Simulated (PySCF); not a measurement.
# Frequency calculation of ZnHCl

ZnHCl, computed with RKS PBE0-D4/def2-TZVP, density fitting (PySCF 2.14.0).

The geometry comes from this level: PBE0-D4/def2-TZVP.

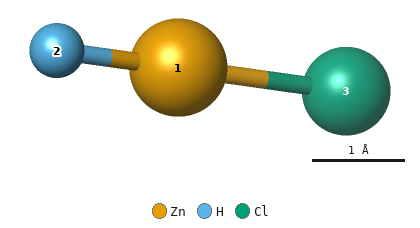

**Figure 1.** The input geometry (ball-and-stick view, seen at a tilt; atoms are numbered from 1 in the order of the input). Sticks mark near contacts. Bond lengths as drawn: Cl–Zn 2.10 Å and H–Zn 1.52 Å.

### Input
```python
import json, numpy as np
from pyscf import gto, scf, dft, mp, cc
EV, BOHR = 27.211386245988, 0.529177210903
mol = gto.M(atom="""
Zn -0.733258 -0.495894 -0.630958
H -0.195279 -1.715180 0.100223
Cl -1.477744 1.189996 -1.642262
""", basis="def2-tzvp", charge=0, spin=0, max_memory=8670, verbose=0)
def mean_field(mol, dm=None):
    mf = dft.RKS(mol, xc="pbe0").density_fit()
    mf.conv_tol = 1e-9; mf.grids.level = 4
    mf.kernel(dm0=dm)
    if not mf.converged: mf = mf.newton().run(mf.mo_coeff, mf.mo_occ)
    assert mf.converged
    return mf
def d4(mol):
    from pyscf.dispersion.dftd4 import DFTD4Dispersion
    real = gto.M(atom=[(mol.atom_pure_symbol(i), mol.atom_coord(i)) for i in range(3)], unit='B', charge=mol.charge, spin=None, basis='def2-svp', verbose=0)
    r = DFTD4Dispersion(real, xc="pbe0", atm=True).get_dispersion(grad=True); return r["energy"], r["gradient"]
def energy_and_gradient(mol, dm=None):
    mf = mean_field(mol, dm); e, g = d4(mol)
    return mf, (mf.e_tot + e) * EV, (mf.nuc_grad_method().kernel()[:3] + g) * EV / BOHR
out = {}
from pyscf.hessian import thermo
mf = mean_field(mol); n = mol.natm; h = mf.Hessian().kernel(); x0 = mol.atom_coords()
for i in range(n):
    for a in range(3):
        g = []
        for s in (1, -1):
            x = x0.copy(); x[i, a] += s * 0.005; g.append(d4(mol.set_geom_(x, unit='B', inplace=False))[1])
        h[i, :, a, :] += (g[0] - g[1]) / 0.01
for i in range(n): h[i, i] -= h[i].sum(0)  # translational sum rule: the analytic Hessian lacks the grid's response
w = thermo.harmonic_analysis(mol, h, imaginary_freq=False)['freq_wavenumber']; r = w[w > 0] * 1.239842e-4; T = [298.15, 498.15, 698.15, 898.15]
print("Vibrations: " + " ".join(f"{a:.2f}" for a in w) + f" cm⁻¹, zero-point energy {r.sum() / 2:.6f} eV")
A = [r.sum() / 2 + 8.617333e-5 * t * np.log(1 - np.exp(-r / 8.617333e-5 / t)).sum() for t in T]
out.update(energy=(mf.e_tot + d4(mol)[0]) * EV, converged=True, hessian=(h.transpose(0, 2, 1, 3).reshape(3 * n, -1) * EV / BOHR**2).round(5).tolist(), temperatures=T, free_energy=A)
out['s2'] = mf.spin_square()[0]; out['nelec'] = mol.nelec
print(f"Total energy {out['energy']:.6f} eV, <S^2> {out['s2']:.4f}")
json.dump(out, open("out.json", "w"), default=float)
```

Command:
```bash
OMP_NUM_THREADS=4 python run.py
```

### Log
```
Vibrations: 422.65 444.30 444.33 1977.75 cm⁻¹, zero-point energy 0.203894 eV
Total energy -60949.506445 eV, <S^2> 0.0000
```

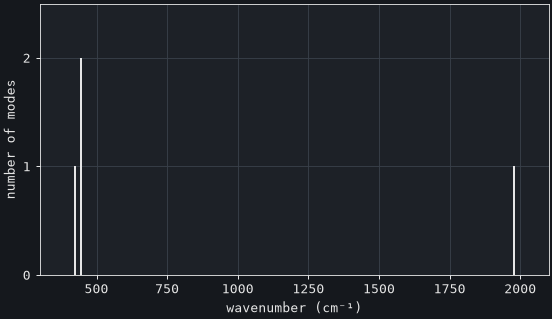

**Figure 2.** Harmonic vibrational wavenumbers from the force constants; neighbouring modes closer than 7 cm⁻¹ are counted in one stick. 4 modes from 423 to 1978 cm⁻¹, none imaginary.

### Results in brief

```csv
quantity,value
outcome,converged
total energy,−60949.5064 eV
hardware,"4 threads of Arm Neoverse V2, 23 GiB of memory available, shared host"
wall time,17 s (CPU time 58 s)
peak memory,1.2 GiB
```
